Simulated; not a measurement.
# Residual resistivity of an alloy: Al(111) with 4 layers of random Al-Mo, 2x2, part 2 of 2

How strongly does chemical disorder scatter in Al(111) with 4 layers of random Al-Mo, 2x2?

unnamed code; plane-wave DFT, PBE, PAW files; ballistic transport by layer matching (Landauer), zero bias; PAW set soft_1.

So far. Step 2 (With 4 alloy layers): Over the solved energies the transmission per spin lies between 1.46 and 1.53, out of 5.53 channels of the lead on average (up to 5.59). The log calls the step of a lead's potential too much.

### Step 3. With 8 alloy layers

System of this step: Al(111) with 8 layers of random Al-Mo, 2x2. The cell holds 56 atoms: 32 Al and 24 Mo. Cell: a = 5.725 Å, b = 5.725 Å, c = 32.761 Å, α = 87.5°, β = 92.5°, γ = 120.0°. It derives from Al. Regions: lead, 24 atoms (24 Al); scattering region, 32 atoms (8 Al and 24 Mo). The structure is stacked along c, and the current runs across the ab planes.

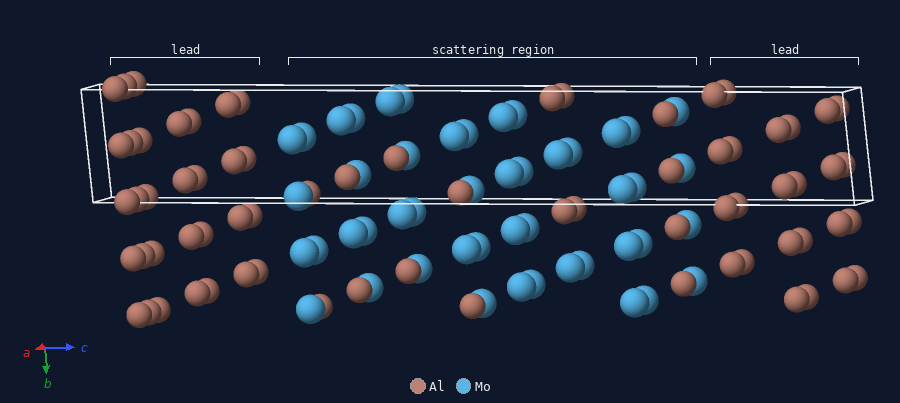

The cell of this step (aluminium pink, molybdenum blue). 1×2×1 cells are drawn. Some periodic images of atoms are drawn too.

Input file input.yaml:

```yaml
crystal:
  lattice:
    - [5.7246940741, 0.0, 0.0]
    - [-2.862347037, 4.957730497, 0.0]
    - [-1.4311735185, 0.8262884162, 32.7193519684]
  atoms:
    - { symbol: Al, position: [0.005952381, 0.994047619, 0.0357142857] }
    - { symbol: Al, position: [0.005952381, 0.494047619, 0.0357142857] }
    - { symbol: Al, position: [0.505952381, 0.994047619, 0.0357142857] }
    - { symbol: Al, position: [0.505952381, 0.494047619, 0.0357142857] }
    - { symbol: Al, position: [0.1845238095, 0.3154761905, 0.1071428571] }
    - { symbol: Al, position: [0.1845238095, 0.8154761905, 0.1071428571] }
    - { symbol: Al, position: [0.6845238095, 0.3154761905, 0.1071428571] }
    - { symbol: Al, position: [0.6845238095, 0.8154761905, 0.1071428571] }
    - { symbol: Al, position: [0.3630952381, 0.1369047619, 0.1785714286] }
    - { symbol: Al, position: [0.3630952381, 0.6369047619, 0.1785714286] }
    - { symbol: Al, position: [0.8630952381, 0.1369047619, 0.1785714286] }
    - { symbol: Al, position: [0.8630952381, 0.6369047619, 0.1785714286] }
    - { symbol: Al, position: [0.0416666667, 0.9583333333, 0.25] }
    - { symbol: Mo, position: [0.0416666667, 0.4583333333, 0.25] }
    - { symbol: Mo, position: [0.5416666667, 0.9583333333, 0.25] }
    - { symbol: Mo, position: [0.5416666667, 0.4583333333, 0.25] }
    - { symbol: Mo, position: [0.2202380952, 0.2797619048, 0.3214285714] }
    - { symbol: Mo, position: [0.2202380952, 0.7797619048, 0.3214285714] }
    - { symbol: Mo, position: [0.7202380952, 0.2797619048, 0.3214285714] }
    - { symbol: Al, position: [0.7202380952, 0.7797619048, 0.3214285714] }
    - { symbol: Mo, position: [0.3988095238, 0.1011904762, 0.3928571429] }
    - { symbol: Mo, position: [0.3988095238, 0.6011904762, 0.3928571429] }
    - { symbol: Mo, position: [0.8988095238, 0.1011904762, 0.3928571429] }
    - { symbol: Al, position: [0.8988095238, 0.6011904762, 0.3928571429] }
    - { symbol: Mo, position: [0.0773809524, 0.9226190476, 0.4642857143] }
    - { symbol: Mo, position: [0.0773809524, 0.4226190476, 0.4642857143] }
    - { symbol: Al, position: [0.5773809524, 0.9226190476, 0.4642857143] }
    - { symbol: Mo, position: [0.5773809524, 0.4226190476, 0.4642857143] }
    - { symbol: Mo, position: [0.255952381, 0.244047619, 0.5357142857] }
    - { symbol: Mo, position: [0.255952381, 0.744047619, 0.5357142857] }
    - { symbol: Mo, position: [0.755952381, 0.244047619, 0.5357142857] }
    - { symbol: Mo, position: [0.755952381, 0.744047619, 0.5357142857] }
    - { symbol: Al, position: [0.4345238095, 0.0654761905, 0.6071428571] }
    - { symbol: Mo, position: [0.4345238095, 0.5654761905, 0.6071428571] }
    - { symbol: Al, position: [0.9345238095, 0.0654761905, 0.6071428571] }
    - { symbol: Mo, position: [0.9345238095, 0.5654761905, 0.6071428571] }
    - { symbol: Mo, position: [0.1130952381, 0.8869047619, 0.6785714286] }
    - { symbol: Mo, position: [0.1130952381, 0.3869047619, 0.6785714286] }
    - { symbol: Mo, position: [0.6130952381, 0.8869047619, 0.6785714286] }
    - { symbol: Mo, position: [0.6130952381, 0.3869047619, 0.6785714286] }
    - { symbol: Mo, position: [0.2916666667, 0.2083333333, 0.75] }
    - { symbol: Mo, position: [0.2916666667, 0.7083333333, 0.75] }
    - { symbol: Al, position: [0.7916666667, 0.2083333333, 0.75] }
    - { symbol: Al, position: [0.7916666667, 0.7083333333, 0.75] }
    - { symbol: Al, position: [0.4702380952, 0.0297619048, 0.8214285714] }
    - { symbol: Al, position: [0.4702380952, 0.5297619048, 0.8214285714] }
    - { symbol: Al, position: [0.9702380952, 0.0297619048, 0.8214285714] }
    - { symbol: Al, position: [0.9702380952, 0.5297619048, 0.8214285714] }
    - { symbol: Al, position: [0.1488095238, 0.8511904762, 0.8928571429] }
    - { symbol: Al, position: [0.1488095238, 0.3511904762, 0.8928571429] }
    - { symbol: Al, position: [0.6488095238, 0.8511904762, 0.8928571429] }
    - { symbol: Al, position: [0.6488095238, 0.3511904762, 0.8928571429] }
    - { symbol: Al, position: [0.3273809524, 0.1726190476, 0.9642857143] }
    - { symbol: Al, position: [0.3273809524, 0.6726190476, 0.9642857143] }
    - { symbol: Al, position: [0.8273809524, 0.1726190476, 0.9642857143] }
    - { symbol: Al, position: [0.8273809524, 0.6726190476, 0.9642857143] }
kpoints:
  mp_grid: { grid: [5, 5, 1] }
hamiltonian:
  xc: pbe
  pseudopotentials: { kind: paw, paw: { folder: soft_1 } }
scf:
  occupations: { method: fermi_dirac, width: 0.1 }
output:
  transmission:
    leads: [[0, 4]]
    kmesh: [10, 10]
    e_range: [-0.05, 0.05]
    de: 0.05
  write_potential: true
  write_density: true
  volumetric_format: npy
```

The run is started by

```sh
dft run input.yaml --threads 4 --pin off --max-ram 15360MiB --backend cpu --events-out ev --progress --plain --runs-dir out
```

Numbers of over 12 decimals in the logs are rounded to 6 here.

The program printed:

```text
[...]
Crystal: 56 atoms, lattice volume = 928.624 Å³
Basis set: ecut = 420 eV, 18271 PW (Γ)
Bands: 272, of which v1, the nominal top of the filled ones, is band 216 counted from 1 (215 counted from 0)
Symmetry: 1 space group operations
[...]
k-points: 13 of 25 (time reversal used)
[...]
SCF iter   1: F=—  HF=-136170.490129 eV  |F-HF|=—  |Δ(HF+E_count)|=         —  Δρ=9.19e-2  dr2=5.04e2  ethr=3.10e-3  ⟨swp⟩=6.2  Hψ=13334  notcnv=0
[...]
SCF iter  10: F=-136141.759063 eV  HF=-136141.759063 eV  |F-HF|=3.29e-9  |Δ(HF+E_count)|=   2.23e-8  Δρ=3.42e-7  dr2=4.01e-9  ethr=2.31e-11  ⟨swp⟩=1.0  Hψ=7136  notcnv=0
SCF 1 converged in 10 iterations: F = -136141.759063 eV  dr2 = 4.01e-9
[...]
transmission: 262 of 2600 steps passed
transmission: 522 of 2600 steps passed
[...]
transmission: 2600 of 2600 steps passed
SCF converged after 10 iterations
Free energy (F): -136141.759063 eV
[...]
Internal energy: -136140.382501 eV  (E = F + TS)
E sigma→0 (E₀):  -136141.070782 eV
Entropy (-TS):   -1.376562 eV (-24.581 meV/atom)
Fermi energy:    12.785869 eV
[...]
--- Band table (eV; the first three rows and the last of 13) ---
  k-point 0: bands = [... 212 lower, 12.6328, 12.6849, 12.7552, 12.7634, 12.8377, 12.8816, 12.8994, 12.9512, ... 52 higher]
  k-point 1: bands = [... 212 lower, 12.5898, 12.6087, 12.6814, 12.7225, 12.7587, 12.8315, 12.8529, 12.9061, ... 52 higher]
  k-point 2: bands = [... 212 lower, 12.6927, 12.7508, 12.7758, 12.7897, 12.8407, 12.8686, 12.9469, 12.9637, ... 52 higher]
  k-point 12: bands = [... 212 lower, 12.6250, 12.6681, 12.7217, 12.7622, 12.8108, 12.8281, 12.8478, 12.9078, ... 52 higher]
--- Transmission ---
  basis      : 253 plane waves across, 50 finite elements along
  points     : 52, standing for a mesh of 10 x 10
[...]
channels       : 5.590000e0 a spin
[...]
junction   : crystal 0 to crystal 0, 0.70 to 31.08 Å
    transmission   : 1.309867e0 a spin
[...]
```

It took 10 min on 4 threads of Arm Neoverse V2, shared host; peak memory 5.6 GiB.

This step gave:

```yaml
free_energy: -136141.7591 eV
energy_at_zero_smearing: -136141.0708 eV
fermi_energy: 12.79 eV
transmission_at_the_fermi_level_a_spin_zone_mean: 1.310
potential_step_in_the_lower_lead: 29.1 meV
```

Per spin. The transmission, zone mean by energy, zero at the Fermi level:

```csv
energy (eV),"transmission, zone mean"
-0.0500,1.33
0.0000,1.31
0.0500,1.29
```

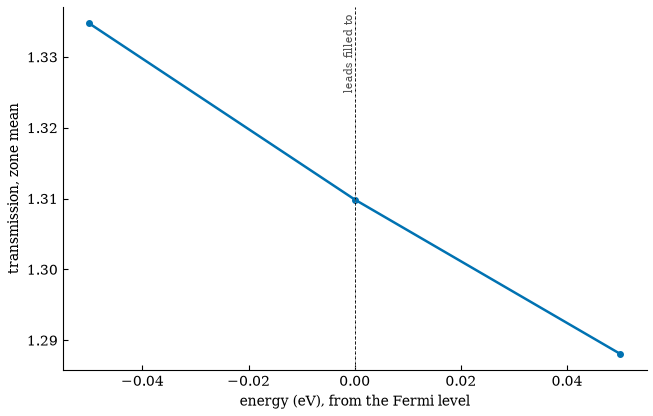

Transmission, zone mean, plotted against energy.

Over the solved energies the transmission per spin lies between 1.29 and 1.33, out of 5.45 channels of the lead on average (up to 5.59). The log calls the step of a lead's potential too much.

### Step 4. With 12 alloy layers

System of this step: Al(111) with 12 layers of random Al-Mo, 2x2. The cell holds 72 atoms: 36 Al and 36 Mo. Cell: a = 5.725 Å, b = 5.725 Å, c = 42.068 Å, α = 90.0°, β = 90.0°, γ = 120.0°. It derives from Al. Regions: lead, 24 atoms (24 Al); scattering region, 48 atoms (36 Mo and 12 Al). The structure is stacked along c, and the current runs across the ab planes.

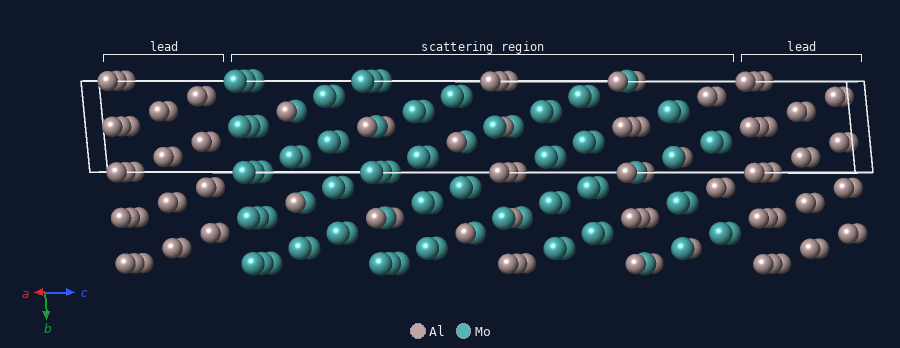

The cell of this step (aluminium light grey, molybdenum teal). 1×2×1 cells are drawn. Some periodic images of atoms are drawn too.

Input file input.yaml:

```yaml
crystal:
  lattice:
    - [5.7246940741, 0.0, 0.0]
    - [-2.862347037, 4.957730497, 0.0]
    - [0.0, 0.0, 42.0677382451]
  atoms:
    - { symbol: Al, position: [0.0, 0.0, 0.0277777778] }
    - { symbol: Al, position: [0.0, 0.5, 0.0277777778] }
    - { symbol: Al, position: [0.5, 0.0, 0.0277777778] }
    - { symbol: Al, position: [0.5, 0.5, 0.0277777778] }
    - { symbol: Al, position: [0.1666666667, 0.3333333333, 0.0833333333] }
    - { symbol: Al, position: [0.1666666667, 0.8333333333, 0.0833333333] }
    - { symbol: Al, position: [0.6666666667, 0.3333333333, 0.0833333333] }
    - { symbol: Al, position: [0.6666666667, 0.8333333333, 0.0833333333] }
    - { symbol: Al, position: [0.3333333333, 0.1666666667, 0.1388888889] }
    - { symbol: Al, position: [0.3333333333, 0.6666666667, 0.1388888889] }
    - { symbol: Al, position: [0.8333333333, 0.1666666667, 0.1388888889] }
    - { symbol: Al, position: [0.8333333333, 0.6666666667, 0.1388888889] }
    - { symbol: Mo, position: [0.0, 0.0, 0.1944444444] }
    - { symbol: Mo, position: [0.0, 0.5, 0.1944444444] }
    - { symbol: Mo, position: [0.5, 0.0, 0.1944444444] }
    - { symbol: Mo, position: [0.5, 0.5, 0.1944444444] }
    - { symbol: Mo, position: [0.1666666667, 0.3333333333, 0.25] }
    - { symbol: Mo, position: [0.1666666667, 0.8333333333, 0.25] }
    - { symbol: Al, position: [0.6666666667, 0.3333333333, 0.25] }
    - { symbol: Mo, position: [0.6666666667, 0.8333333333, 0.25] }
    - { symbol: Mo, position: [0.3333333333, 0.1666666667, 0.3055555556] }
    - { symbol: Mo, position: [0.3333333333, 0.6666666667, 0.3055555556] }
    - { symbol: Mo, position: [0.8333333333, 0.1666666667, 0.3055555556] }
    - { symbol: Mo, position: [0.8333333333, 0.6666666667, 0.3055555556] }
    - { symbol: Mo, position: [0.0, 0.0, 0.3611111111] }
    - { symbol: Al, position: [0.0, 0.5, 0.3611111111] }
    - { symbol: Mo, position: [0.5, 0.0, 0.3611111111] }
    - { symbol: Mo, position: [0.5, 0.5, 0.3611111111] }
    - { symbol: Mo, position: [0.1666666667, 0.3333333333, 0.4166666667] }
    - { symbol: Mo, position: [0.1666666667, 0.8333333333, 0.4166666667] }
    - { symbol: Mo, position: [0.6666666667, 0.3333333333, 0.4166666667] }
    - { symbol: Mo, position: [0.6666666667, 0.8333333333, 0.4166666667] }
    - { symbol: Mo, position: [0.3333333333, 0.1666666667, 0.4722222222] }
    - { symbol: Mo, position: [0.3333333333, 0.6666666667, 0.4722222222] }
    - { symbol: Mo, position: [0.8333333333, 0.1666666667, 0.4722222222] }
    - { symbol: Al, position: [0.8333333333, 0.6666666667, 0.4722222222] }
    - { symbol: Al, position: [0.0, 0.0, 0.5277777778] }
    - { symbol: Mo, position: [0.0, 0.5, 0.5277777778] }
    - { symbol: Al, position: [0.5, 0.0, 0.5277777778] }
    - { symbol: Al, position: [0.5, 0.5, 0.5277777778] }
    - { symbol: Mo, position: [0.1666666667, 0.3333333333, 0.5833333333] }
    - { symbol: Mo, position: [0.1666666667, 0.8333333333, 0.5833333333] }
    - { symbol: Mo, position: [0.6666666667, 0.3333333333, 0.5833333333] }
    - { symbol: Mo, position: [0.6666666667, 0.8333333333, 0.5833333333] }
    - { symbol: Mo, position: [0.3333333333, 0.1666666667, 0.6388888889] }
    - { symbol: Mo, position: [0.3333333333, 0.6666666667, 0.6388888889] }
    - { symbol: Mo, position: [0.8333333333, 0.1666666667, 0.6388888889] }
    - { symbol: Mo, position: [0.8333333333, 0.6666666667, 0.6388888889] }
    - { symbol: Al, position: [0.0, 0.0, 0.6944444444] }
    - { symbol: Al, position: [0.0, 0.5, 0.6944444444] }
    - { symbol: Mo, position: [0.5, 0.0, 0.6944444444] }
    - { symbol: Al, position: [0.5, 0.5, 0.6944444444] }
    - { symbol: Mo, position: [0.1666666667, 0.3333333333, 0.75] }
    - { symbol: Al, position: [0.1666666667, 0.8333333333, 0.75] }
    - { symbol: Mo, position: [0.6666666667, 0.3333333333, 0.75] }
    - { symbol: Mo, position: [0.6666666667, 0.8333333333, 0.75] }
    - { symbol: Al, position: [0.3333333333, 0.1666666667, 0.8055555556] }
    - { symbol: Mo, position: [0.3333333333, 0.6666666667, 0.8055555556] }
    - { symbol: Al, position: [0.8333333333, 0.1666666667, 0.8055555556] }
    - { symbol: Mo, position: [0.8333333333, 0.6666666667, 0.8055555556] }
    - { symbol: Al, position: [0.0, 0.0, 0.8611111111] }
    - { symbol: Al, position: [0.0, 0.5, 0.8611111111] }
    - { symbol: Al, position: [0.5, 0.0, 0.8611111111] }
    - { symbol: Al, position: [0.5, 0.5, 0.8611111111] }
    - { symbol: Al, position: [0.1666666667, 0.3333333333, 0.9166666667] }
    - { symbol: Al, position: [0.1666666667, 0.8333333333, 0.9166666667] }
    - { symbol: Al, position: [0.6666666667, 0.3333333333, 0.9166666667] }
    - { symbol: Al, position: [0.6666666667, 0.8333333333, 0.9166666667] }
    - { symbol: Al, position: [0.3333333333, 0.1666666667, 0.9722222222] }
    - { symbol: Al, position: [0.3333333333, 0.6666666667, 0.9722222222] }
    - { symbol: Al, position: [0.8333333333, 0.1666666667, 0.9722222222] }
    - { symbol: Al, position: [0.8333333333, 0.6666666667, 0.9722222222] }
kpoints:
  mp_grid: { grid: [5, 5, 1] }
hamiltonian:
  xc: pbe
  pseudopotentials: { kind: paw, paw: { folder: soft_1 } }
scf:
  occupations: { method: fermi_dirac, width: 0.1 }
output:
  transmission:
    leads: [[0, 4]]
    kmesh: [10, 10]
    e_range: [-0.05, 0.05]
    de: 0.05
  write_potential: true
  write_density: true
  volumetric_format: npy
```

The program printed:

```text
[...]
Crystal: 72 atoms, lattice volume = 1193.945 Å³
Basis set: ecut = 420 eV, 23469 PW (Γ)
Bands: 378, of which v1, the nominal top of the filled ones, is band 306 counted from 1 (305 counted from 0)
Symmetry: 1 space group operations
[...]
k-points: 13 of 25 (time reversal used)
[...]
SCF iter   1: F=—  HF=-197799.879391 eV  |F-HF|=—  |Δ(HF+E_count)|=         —  Δρ=9.30e-2  dr2=5.23e2  ethr=3.10e-3  ⟨swp⟩=6.3  Hψ=18187  notcnv=0
[...]
SCF iter  11: F=-197761.473411 eV  HF=-197761.473411 eV  |F-HF|=1.07e-8  |Δ(HF+E_count)|=   5.88e-9  Δρ=2.56e-7  dr2=1.14e-8  ethr=1.63e-11  ⟨swp⟩=7.5  Hψ=10507  notcnv=0
SCF 1 converged in 11 iterations: F = -197761.473411 eV  dr2 = 1.14e-8
[...]
transmission: 346 of 3432 steps passed
transmission: 690 of 3432 steps passed
[...]
transmission: 3432 of 3432 steps passed
SCF converged after 11 iterations
Free energy (F): -197761.473411 eV
[...]
Internal energy: -197759.546076 eV  (E = F + TS)
E sigma→0 (E₀):  -197760.509743 eV
Entropy (-TS):   -1.927336 eV (-26.769 meV/atom)
Fermi energy:    13.584863 eV
[...]
--- Band table (eV; the first three rows and the last of 13) ---
  k-point 0: bands = [... 302 lower, 13.4883, 13.5566, 13.5985, 13.6578, 13.7166, 13.7521, 13.7557, 13.7874, ... 68 higher]
  k-point 1: bands = [... 302 lower, 13.4743, 13.4965, 13.5317, 13.5535, 13.5888, 13.6115, 13.6601, 13.6757, ... 68 higher]
  k-point 2: bands = [... 302 lower, 13.5628, 13.5847, 13.6035, 13.6296, 13.6578, 13.6994, 13.7324, 13.7509, ... 68 higher]
  k-point 12: bands = [... 302 lower, 13.4389, 13.4816, 13.5119, 13.5353, 13.5869, 13.6382, 13.6495, 13.6564, ... 68 higher]
--- Transmission ---
  basis      : 253 plane waves across, 66 finite elements along
  points     : 52, standing for a mesh of 10 x 10
[...]
channels       : 5.590000e0 a spin
[...]
junction   : crystal 0 to crystal 0, 0.70 to 40.43 Å
    transmission   : 8.869867e-1 a spin
[...]
```

Elapsed: 16 min, on 4 threads; peak memory 9.3 GiB; 59 min of CPU time.

Numbers from this step:

| Item | Value |
| --- | --- |
| free energy | -197761.4734 eV |
| energy at zero smearing | -197760.5097 eV |
| Fermi energy | 13.58 eV |
| transmission at the Fermi level (a spin, zone mean) | 0.8870 |
| potential step in the lower lead | 34.7 meV |

Per spin. Table of transmission, zone mean by energy, zero at the Fermi level:

```csv
energy (eV),"transmission, zone mean"
-0.0500,0.946
0.0000,0.887
0.0500,0.887
```

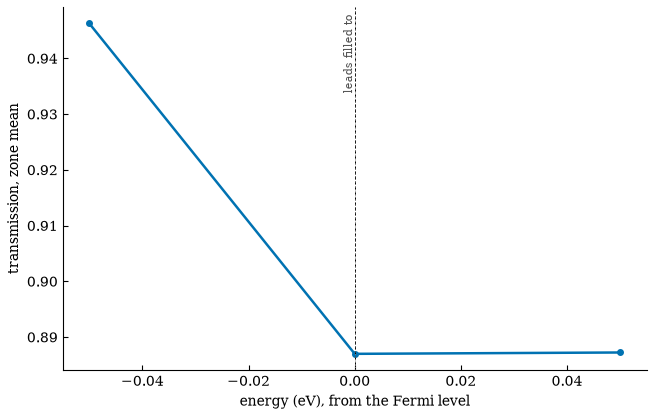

Transmission, zone mean against energy.

Over the solved energies the transmission per spin lies between 0.887 and 0.946, out of 5.49 channels of the lead on average (up to 5.59). The log calls the step of a lead's potential too much.

### Step 5. The fit

This step: plane-wave DFT, PBE, PAW files; ballistic transport by layer matching (Landauer), zero bias; residual resistivity from the slope of the area resistance, atoms on the host's lattice; PAW set soft_1.

This step gave:

- resistivity: 84.31 µΩ cm
- intercept: 0.8537 fΩ m²
- scatter about the fit: 0.2177 fΩ m²

Resistance, by row:

```csv
run,length (Å),T,channels N,RA (fΩ m²)
n4,9.348,1.49,5.53,1.796
n8,18.7,1.311,5.45,2.122
n12,28.05,0.9068,5.49,3.372
```

Area resistance against length of the alloy:

```csv
length of the alloy (Å),area resistance (fΩ m²)
9.35,1.80
18.70,2.12
28.05,3.37
```

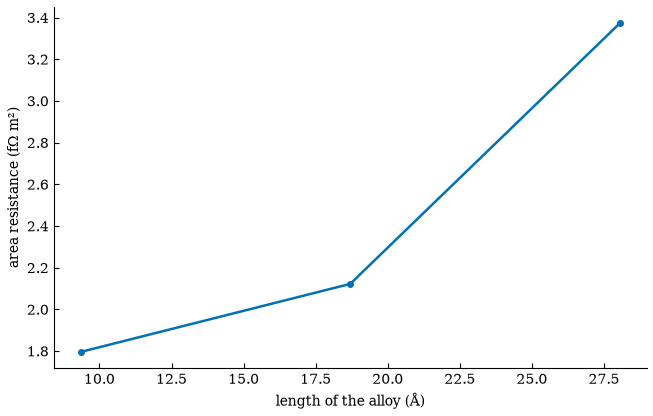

Area resistance, plotted against length of the alloy.

The area resistance goes from 1.8 to 3.4 fΩ m² between 9.3 and 28.0 Å, a slope of 84 µΩ cm.

By hand from the end points: (3.372 − 1.796) fΩ m² / (28.05 − 9.35) Å = 84 µΩ cm, since 1 fΩ m² per Å is 1000 µΩ cm.

### Step 6. What came out

```
resistivity from the slope  : 84.3 µΩ cm
area resistance over 9.35 Å : 1.80 fΩ m²
area resistance over 18.7 Å : 2.12 fΩ m²
area resistance over 28.0 Å : 3.37 fΩ m²
```

**Reading.** The slope gives 84 µΩ cm. The points scatter by 0.22 fΩ m² about the line, with one random draw a length in a 2x2 cell, so the slope is a rough value. The lead's own channel count moves between the runs (5.53, 5.45 and 5.49), which shifts RA and the slope too. Read with a model of isotropic scattering on a spherical Fermi surface and the lead's 1.5×10¹⁵ S/m², this slope means a mean free path near 5.9 Å (a rough figure, since the alloy's own channel count differs); over these lengths the model's slope is within 3 % of its bulk resistivity, though a free path of a few ångströms strains the picture. The atoms sit on the host's lattice, so scattering by size misfit is left out. With 75 % of Mo, whose own structure is another, this is a hypothetical phase. A lead's potential steps by up to 38 meV from period to period, which the log calls too much, so longer leads could move the result.

[Logs are printed without paths, hosts, clocks, repeated set-up lines and the standing remarks that a program may print on its own settings, such as how far it seeks lower states.]

[Hosts, paths, dates, database ids (printed as entryN), source tags and the programs' standing remarks are cut or masked in the printed files.]
